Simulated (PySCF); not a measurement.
## Electronic structure of C₄H₅BF₂O₃ in real space

| atom | x (Å) | y (Å) | z (Å) |
| --- | --- | --- | --- |
| O | 2.3852 | -0.6758 | 1.1970 |
| C | 2.0936 | -0.4855 | 0.0501 |
| O | 2.7051 | -1.0834 | -0.9774 |
| C | 0.9932 | 0.4064 | -0.4355 |
| O | 0.7432 | 1.5776 | 0.2904 |
| C | -0.2123 | 0.5755 | 0.4010 |
| C | -1.5694 | 0.7988 | -0.2306 |
| B | -2.3089 | -0.5305 | -0.6620 |
| F | -1.7912 | -1.7293 | -0.5082 |
| F | -3.5006 | -0.5233 | -1.2156 |
| H | 3.4034 | -1.6774 | -0.6567 |
| H | 0.9153 | 0.4846 | -1.5156 |
| H | -0.2165 | 0.0550 | 1.3558 |
| H | -1.4520 | 1.4588 | -1.0947 |
| H | -2.1924 | 1.3567 | 0.4745 |

Geometry: GFN2-xTB.

Level of theory: PySCF 2.14.0, PBE0/pcSseg-1, SCF density, gas phase, non-relativistic.

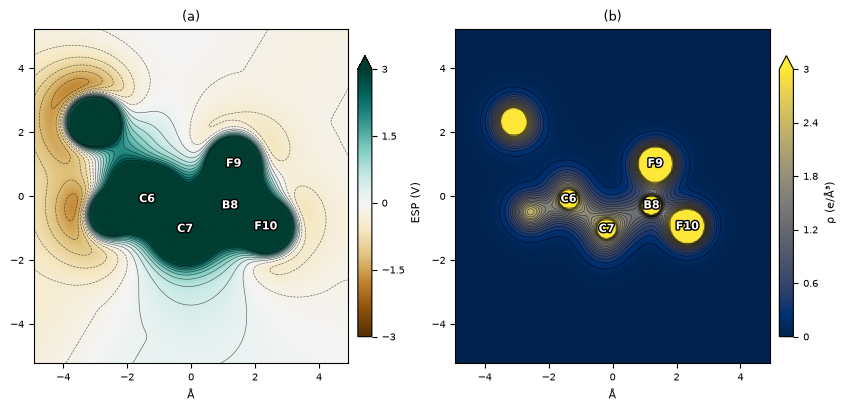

Figure 1. (a) electrostatic potential; (b) total electron density on the plane of atoms C7, B8 and F10.

### Describe what can be read from this map.

The section cuts through C, B and F sites. B–F (1.31 Å): ρ is about 2.3 e/Å³ halfway. C–B (1.58 Å): the density is about 1.4 e/Å³ at the midpoint. In this plane, outside the dense part of the molecule, the potential is most negative (−1.7 V) near O1, which lies off the plane.

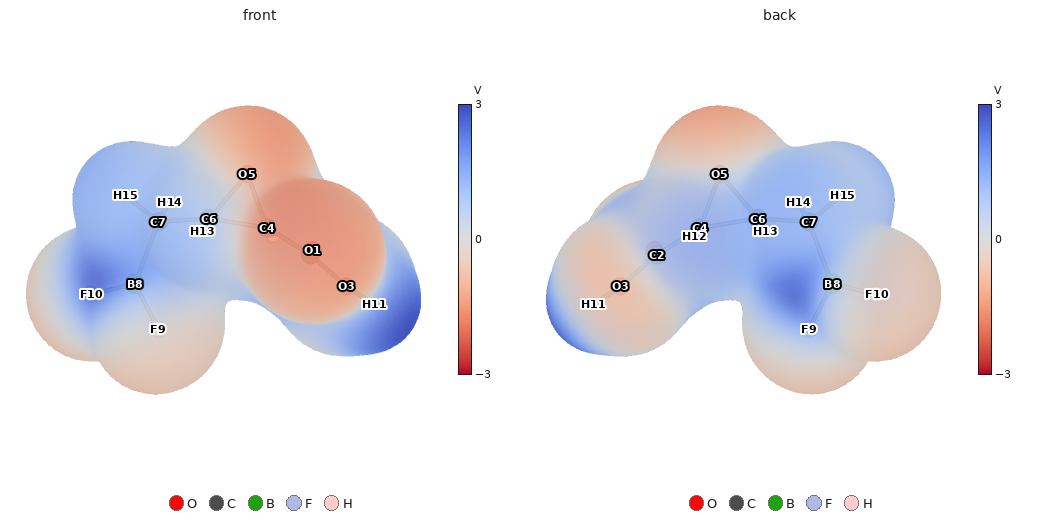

Figure 2. The electrostatic potential painted on the density surface at 0.002 e/bohr³, seen from the front and from behind; red is negative and blue positive.

### Which sites attract a positive test charge, and which a negative one?

A positive charge is drawn to the negative regions and a negative charge to the positive ones. The most negative region (about −1.6 V) lies over O1, the most positive (about +2.8 V) over H11. O1 is a likely acceptor of a hydrogen bond.

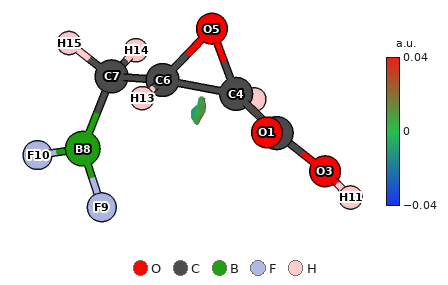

Figure 3. Non-covalent interaction (NCI) plot: the surface where the reduced density gradient is 0.5, for densities under 0.05 a.u., coloured by sign(λ₂)ρ; seen at a tilt.

### Which non-covalent interactions does the plot reveal?

Near H13, O1 and C6: mostly steric crowding (olive to red).

Cost: the PBE0/pcSseg-1 NMR shielding run behind this (15 atoms in its input) needed 38 s on one thread of Arm Neoverse V2, with a peak memory of 0.84 GiB. The host was shared with other jobs, which can slow a run.
